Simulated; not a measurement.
Theory: Dirac Kohn-Sham, BLYP, spin-unpolarised, spherical densities, finite nucleus (computed with the in-house radial solver). The occupation of the 6d shell is varied from Hs⁺ ([Rn] 5f14 6d5 7s2 (6d3/2: 4, 6d5/2: 1)) to Hs ([Rn] 5f14 6d6 7s2 (6d3/2: 4, 6d5/2: 2)), with spherical fractional occupations. Wanted, and plotted below: the total energy less the straight line between the end points, and the eigenvalue of 6d5/2 (the dashed line is minus the energy to take the whole electron out).

The curve is convex (below the straight line), with the largest deviation among the points computed, −1.09 eV, at 0.5. The end points differ by 8.26 eV, the energy to take the electron out. The eigenvalue, which is the slope of the energy (Janak's theorem), moves from −12.7 eV at 0 to −4.03 eV at 1; for a straight line it would stay constant, and a parabola would sag by an eighth of this change, scaled to a whole electron, 1.09 eV. Convexity is the mark of the delocalisation error, which puts fractional charges too low; for p, d and f shells the spherical spreading of the fraction adds to it.

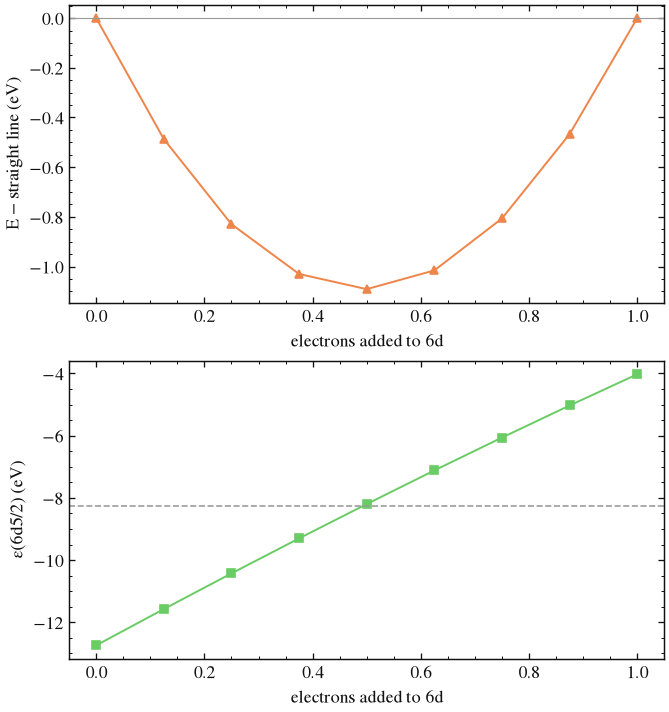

Run times: 9 timed runs behind this needed 0.19 to 0.2 s of wall time each (median 0.2 s), on one thread (processor not recorded).
